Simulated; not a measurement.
# CaO: the best doping with holes

CaO (space group Fm3̄m, No. 225); a = 4.767 Å, at 600 K. Bands from Quantum ESPRESSO (PBEsol, 18 × 18 × 18 k-points) were interpolated to a fine mesh. The curves assume rigid bands and one relaxation time τ for all carriers. The cell was relaxed with the same functional.

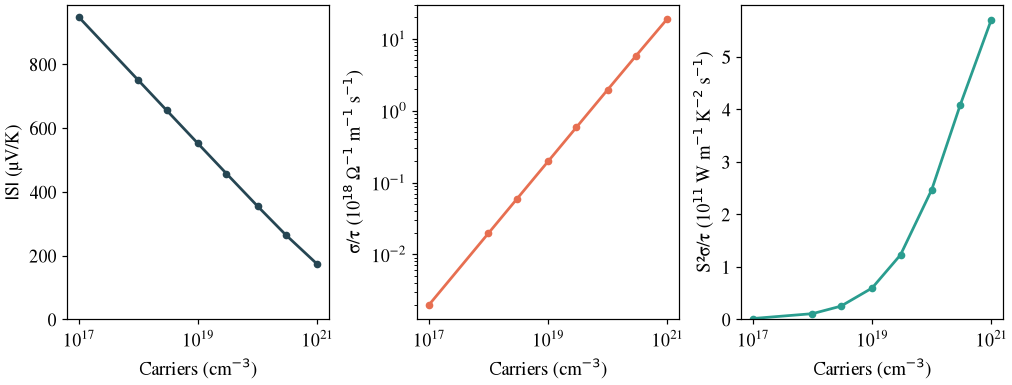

More holes conduct better but lower |S|; S²σ weighs the two. Here S²σ/τ still rises at 10²¹ cm⁻³, the heaviest doping shown, where |S| is 174 µV/K. To turn this into a power factor one needs τ, which these bands don't give: with τ = 10 fs it would be 57 µW cm⁻¹ K⁻². Dopants may not dissolve in such amounts. Holes in wide-gap oxides tend to be trapped, so they may not conduct in bands at all.

Values given without a source come from calculations.

Wall times in the study that this comes from, which may hold more runs than are used here (Quantum ESPRESSO's pw.x, PBEsol, CaO, 2 atoms, cutoff 45 Ry), all on 4 MPI ranks of Arm Neoverse V2, shared host:

| run | k-mesh | dense mesh | runs | wall time |
| --- | --- | --- | --- | --- |
| SCF | 6×6×6 | – | 1 | 1.8 s |
| cell relaxation | 8×8×8 | – | 1 | 11 s |
| SCF | 8×8×8 | – | 1 | 3.1 s |
| states at fixed density | 18×18×18 | 18×18×18 | 1 | 5.3 s |
| bands at fixed density | – | – | 2 | 2 to 4.8 s each |

Each time is that of one step. Some steps read the files of earlier runs, which need not all be listed here.

[This study's Quantum ESPRESSO runs used version 7.5.]
